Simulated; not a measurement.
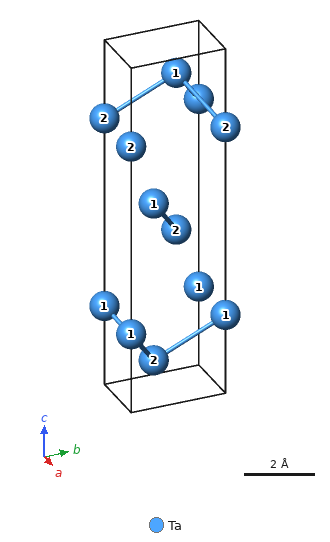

Fig. 1: The structure (ball-and-stick view of the cell 3 times as large as that of the calculation, set on its symmetry axes, seen slightly off an axis; atoms are numbered from 1 in the order of the input). Near neighbours in the crystal (not all of them lie inside the picture): Ta has 3 Ta at 2.43 Å.

## Single-point calculation of Ta

The run: single-point calculation of Ta (R-3m, 2 atoms in the cell). Method and program: DFT PBEsol, scalar-relativistic, plane waves, PAW, no spin polarisation.

The structure was made by swapping elements on the sites of another compound; it need not be a known phase. It belongs to a series of runs on one base structure; here: grey arsenic (A7) type (R-3m, No. 166). Figures and captions count atoms from 1; the log counts them from 0 in places.

The input:
```yaml
crystal:
  lattice:
    - [1.8187969412, 1.0500829036, 3.3727408664]
    - [-1.8187969412, 1.0500829036, 3.3727408664]
    - [0.0, -2.1001658073, 3.3727408664]
  atoms:
    - { symbol: Ta, position: [0.22754, 0.22754, 0.22754] }
    - { symbol: Ta, position: [0.77246, 0.77246, 0.77246] }
basis:
  ecutwfc: 420
kpoints:
  mp_grid: { grid: [6, 6, 6] }
hamiltonian:
  xc: pbesol
scf:
  occupations: { method: gaussian, width: 0.1 }
  lower_state_search: "off"
output:
  forces: true
  stress: true
  eigenvalues: true
```

Run on 1 thread of an x86-64 CPU, shared host.

The program's output:
```
Engine: dft, x86_64-unknown-linux-gnu
Pseudopotentials: kind: paw
Pseudopotential: Ta, paw, valence charge 13, recommended cutoff 420 eV (normal), Ta.paw
Functional definition: PBEsol
  exchange = pbesol_x
  correlation = pbesol_c
Crystal: 2 atoms, lattice volume = 38.649 Å³
Basis set: ecut = 420 eV, 731 PW (Γ), exchange–correlation on 54×54×54 points (8 copies of the dense FFT grid, shifted against one another)
Bands: 17, of which v1, the nominal top of the filled ones, is band 13 counted from 1 (12 counted from 0)
Symmetry: 12 space group operations
Space group: R-3m (ITA 166), of the structure as read, at distance tolerance 3.4e-5 Å
k-points: 32 of 216
Non-local potential: Ta, projectors of the file, l = 0: 3, l = 1: 2, l = 2: 2, l = 3: 1
PAW form: soft (Blöchl's): semilocal exchange-correlation on the pseudo side does not see the compensation charge
PAW frozen core: Ta, regenerated for the run's functional, and the local potential with it (the file was generated under x = pbe(κ = 0.804, μ = 0.2195149727645171), c = pbe(β = 0.06672455060314922))
PAW one-centre angular grid: Ta, 590 points (default); XC on 64 Gauss nodes
Initial density: superposition of atomic densities (neutral atoms: chi_scale 0, normalization atom), corrected by the library's trained network
Initial wavefunctions: pseudopotential atomic-orbital guess
Functional: x = pbesol(κ = 0.804, μ = 0.12345679012345678), c = pbesol(β = 0.046)
SCF iter   1: F=—  HF=-19609.139542 eV  |F-HF|=—  |Δ(HF+E_count)|=         —  Δρ=6.29e-3  dr2=1.03e-2  ethr=1.77e-3  ⟨swp⟩=5.1  Hψ=2620  notcnv=0
preconditioner: auto → Kerker (q_TF=auto, 2.554 Å⁻¹)  [metal: Δε(μ)=0.011 eV  Ē_g=4.525 eV  σ=0.100 eV  W_gap=0.06  n_scr=14 (ndim 8)  ℏωp=18.9 eV  f_vac=0.000  D(μ)=3.51/eV (n_scr^D=52)]
SCF iter   2: F=—  HF=-19609.138537 eV  |F-HF|=—  |Δ(HF+E_count)|=   1.00e-3  Δρ=3.60e-3  dr2=3.51e-3  ethr=3.95e-5  ⟨swp⟩=1.0  Hψ=805  notcnv=0
SCF iter   3: F=—  HF=-19609.138089 eV  |F-HF|=—  |Δ(HF+E_count)|=   4.48e-4  Δρ=4.45e-4  dr2=9.31e-5  ethr=1.35e-5  ⟨swp⟩=2.4  Hψ=796  notcnv=0
SCF iter   4: F=—  HF=-19609.138073 eV  |F-HF|=—  |Δ(HF+E_count)|=   1.61e-5  Δρ=8.39e-5  dr2=2.45e-6  ethr=3.58e-7  ⟨swp⟩=2.1  Hψ=708  notcnv=0
iter 5 did not close the SCF: its close was put off for the readings that it lacked (scf_convergence_deferred on its scf_iter line)
SCF iter   5: F=-19609.138073 eV  HF=-19609.138073 eV  |F-HF|=3.68e-8  |Δ(HF+E_count)|=   4.77e-7  Δρ=1.48e-5  dr2=9.14e-8  ethr=9.43e-9  ⟨swp⟩=2.2  Hψ=720  notcnv=0
SCF iter   6: F=-19609.138073 eV  HF=-19609.138073 eV  |F-HF|=3.11e-9  |Δ(HF+E_count)|=   1.95e-8  Δρ=3.68e-6  dr2=6.53e-9  ethr=3.51e-10  ⟨swp⟩=2.4  Hψ=2052  notcnv=0
SCF 1 converged in 6 iterations: F = -19609.138073 eV  dr2 = 6.53e-9
  greatest PAW one-centre occupation: 1.000 electrons in one spin orbital (limit 2), on the Ta atom at site 1 (counted from 0), in its partial waves of l = 0
```

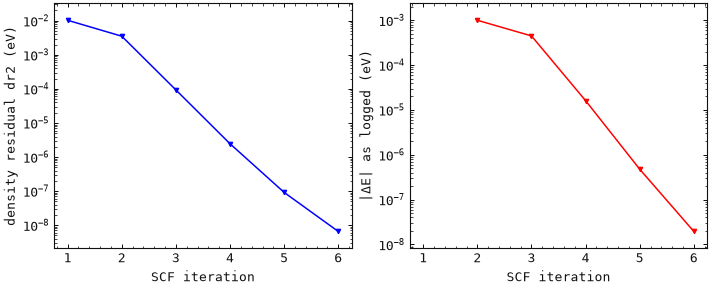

Fig. 2: Convergence of the self-consistent field: density residual dr2 and size of the energy change against the SCF iteration. The residual falls at every step.

```
SCF converged after 6 iterations
Free energy (F): -19609.138073 eV
Harris-Foulkes:  -19609.138073 eV  (|F-HF|=3.11e-9)
Internal energy: -19609.120639 eV  (E = F + TS)
E sigma→0 (E₀):  -19609.129356 eV
Entropy (-TS):   -0.017433 eV (-8.717 meV/atom)
Fermi energy:    17.143277 eV
--- Per-component energies (eV) ---
  E_band       = -250.517312
  E_kinetic    = 738.066846
  E_local      = -1343.920715  (includes V_loc(G=0)·N_el)
  E_nonlocal   = 41.345780
  E_hartree    = 477.000969
  E_xc         = -433.879330
  E_vxc        = -407.567314  (∫ρ·V_xc dr)
  E_paw        = -16547.121203  (= ΣΔE_a)
  E_vpaw       = -232.445003  (= ΣTr[D̂ρ^β])
  E_aug_tail   = 0.000323  (compensation charges beyond the density's cutoff)
  E_ewald      = -2541.040603
  E_core_change = 0.427293  (= ΣΔE_core)
  E_smearing   = -0.017433  (= −TS)
  E_closure    = 0.000000  (closes the sum)
  Σ components = -19609.138073   (vs F -19609.138073, Δ=0.00e0)
--- Forces (eV/Å), atoms counted from 1 ---
  atom   1  Ta     0.00000000    -0.00000000     6.80176207
  atom   2  Ta    -0.00000000     0.00000000    -6.80176207
  max |Σ_I F_I| component: 5.55e-17 eV/Å
--- Stress (GPa, compression-positive) ---
       13.357139      -0.000000       0.000000
        0.000000      13.357139      -0.000000
        0.000000      -0.000000      16.454526
  P = ⅓ Tr σ = 14.3896 GPa (143.896 kbar)
--- Band table (eV; the first three rows and the last of 32) ---
  k-point 0: bands = ["-50.2109", "-49.6763", "-17.3058", "-17.3058", "-17.1235", "-16.0777", "-15.8442", "-15.8442", "9.6704", "14.3444", "14.5998", "14.5998", "14.6374", "14.6374", "20.4787", "23.7051", "23.7051"]
  k-point 1: bands = ["-50.1780", "-49.7090", "-17.3401", "-17.3255", "-17.1285", "-16.0771", "-15.8663", "-15.8411", "10.3830", "13.9932", "14.5557", "14.6650", "15.5051", "15.6171", "20.3836", "22.5922", "22.6317"]
  k-point 2: bands = ["-50.0921", "-49.7946", "-17.4093", "-17.3641", "-17.1317", "-16.1293", "-15.8617", "-15.8357", "12.2544", "13.9478", "15.0218", "15.6560", "16.9745", "17.0698", "18.7545", "20.3018", "20.9475"]
  k-point 31: bands = ["-50.1701", "-49.7169", "-17.2057", "-17.2057", "-16.8365", "-16.4950", "-15.9911", "-15.9911", "13.1715", "14.0097", "16.2288", "16.2288", "16.6627", "16.6627", "17.8351", "20.2619", "20.2619"]
```

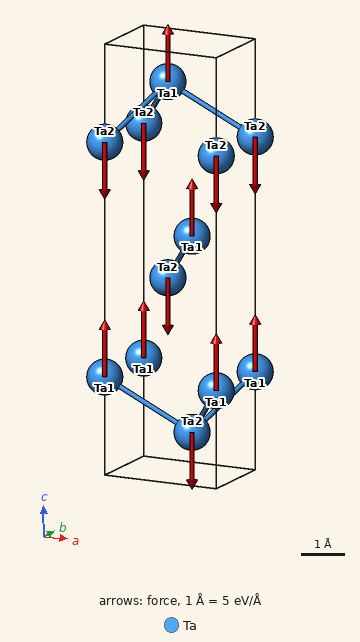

Fig. 3: Forces on the atoms as red arrows (ball-and-stick view of the cell 3 times as large as that of the calculation, set on its symmetry axes, seen slightly off an axis; atoms are numbered from 1 in the order of the input). The largest act on Ta1, Ta2 (6.80 eV/Å). The geometry is not a stationary point of this energy.

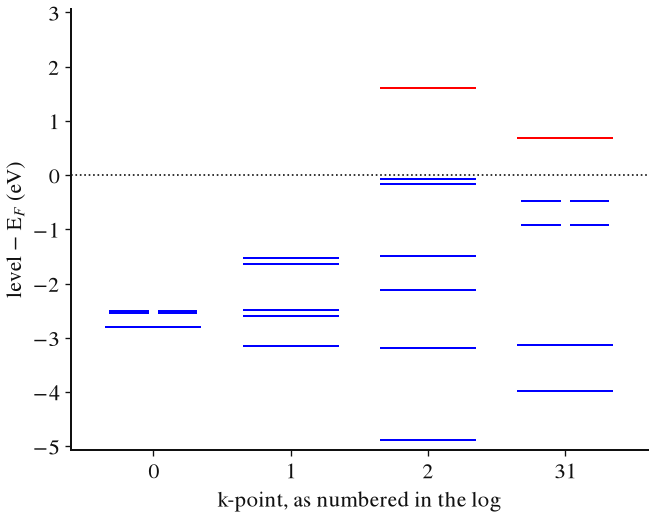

Fig. 4: Kohn–Sham levels near the Fermi level (dotted) at the few k-points that the log prints; levels within 0.02 eV of each other stand side by side. The system is metallic on the full mesh.

Key numbers:

- outcome: converged
- space group (tolerance 0.01 Å): R-3m (166)
- electrons treated: 26
- free energy: −19609.1381 eV
- Fermi energy: 17.143 eV
- gap on the k-point mesh: none (metallic)
- pressure: 14.39 GPa
- largest force (length of the vector): 6.802 eV/Å
- wall time: 0.72 s
- peak memory: 0.35 GiB

Remarks:

Spin–orbit coupling is left out, which matters for Ta. The cell is under a pressure of 14.4 GPa at this level, so it is not at its equilibrium volume.
